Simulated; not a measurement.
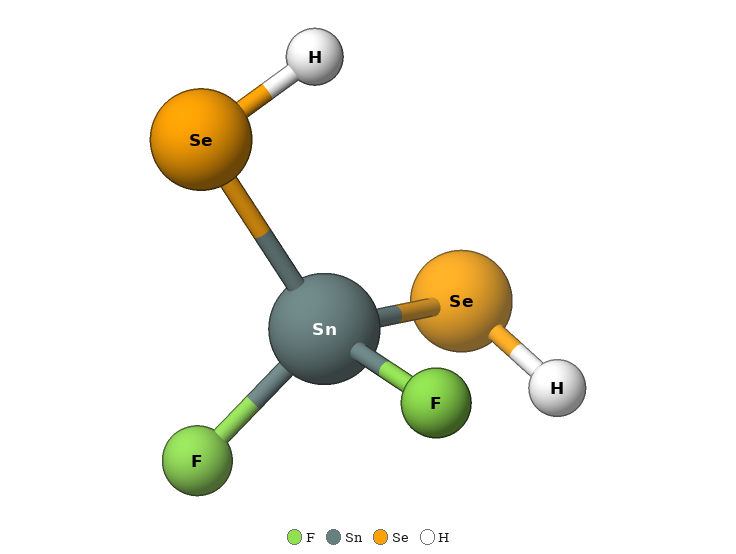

The structure as it stands in the input.

Input:

```yaml
crystal:
  periodic: [false, false, false]
  atoms:
    - {symbol: F, position_ang: [0.376706, -2.332372, 0.217137]}
    - {symbol: Sn, position_ang: [0.105218, -0.446438, 0.173739]}
    - {symbol: F, position_ang: [1.640828, 0.195676, 1.107672]}
    - {symbol: Se, position_ang: [-2.014294, -0.099940, 1.434948]}
    - {symbol: Se, position_ang: [0.298279, 0.497807, -2.126190]}
    - {symbol: H, position_ang: [-2.050780, 1.300060, 0.985195]}
    - {symbol: H, position_ang: [1.705343, 0.817206, -1.838199]}
basis:
  gaussian: {orbitals: def2-SVP}
hamiltonian: {xc: {name: BLYP}, dispersion: d3bjatm}
md: {timestep: 0.5 fs, n_steps: 30, ensemble: nve, temperature: 1000, initial_velocities: maxwell_boltzmann, seed: 385}
```

Command:

```sh
dft run in.yaml --threads 4 --pin off --events-out ev --progress --plain --max-ram 11315MiB
```

Output (its end):

```
mean field -141979.47351435 eV, -5217.6494145086 hartree, gradient 6.9e-5 eV, S^2 0.000000; 1 other end points of the search recorded, 0 dependent functions left out
the calculation of the forces begins
reference -141979.47386276 eV, -5217.6494273124 hartree; 55, 55 occupied and 73, 73 virtual orbitals, 1395 factors
md step    30: t =    15.00 fs  T =   681.8 K  F+E_penalty+E_count = -141979.91845779 eV  E_kin = 0.440645 eV  conserved = -141979.47781231 eV  (31 SCF iters)
Total energy: -141979.91880620 eV, -5217.6657786825 hartree
Atom 0 at     0.499188    -2.514867     0.215787 Å, force    -0.457378     1.979052    -0.080774 eV/Å
Atom 1 at     0.110978    -0.464577     0.152677 Å, force     1.432170    -1.763579     1.064391 eV/Å
Atom 2 at     1.623676     0.212387     1.259196 Å, force    -0.396408    -0.213647    -0.399823 eV/Å
Atom 3 at    -2.016596    -0.052081     1.437008 Å, force    -0.598930    -0.361198     0.537357 eV/Å
Atom 4 at     0.273049     0.514041    -2.126803 Å, force    -1.053626    -0.041430    -1.254767 eV/Å
Atom 5 at    -2.425565     1.205355     0.771329 Å, force     0.200749     0.163831    -0.279987 eV/Å
Atom 6 at     1.573598     1.151380    -2.087752 Å, force     0.873424     0.236972     0.413604 eV/Å
Dipole moment:    -0.435659     0.587881    -0.386925 e Å
```

Self-consistency was reached.

Run time: the run behind this (7 atoms in its input) took 22 s of wall time on 4 threads of Intel Xeon 6975P-C. The host was shared with other jobs. The program was a development build.
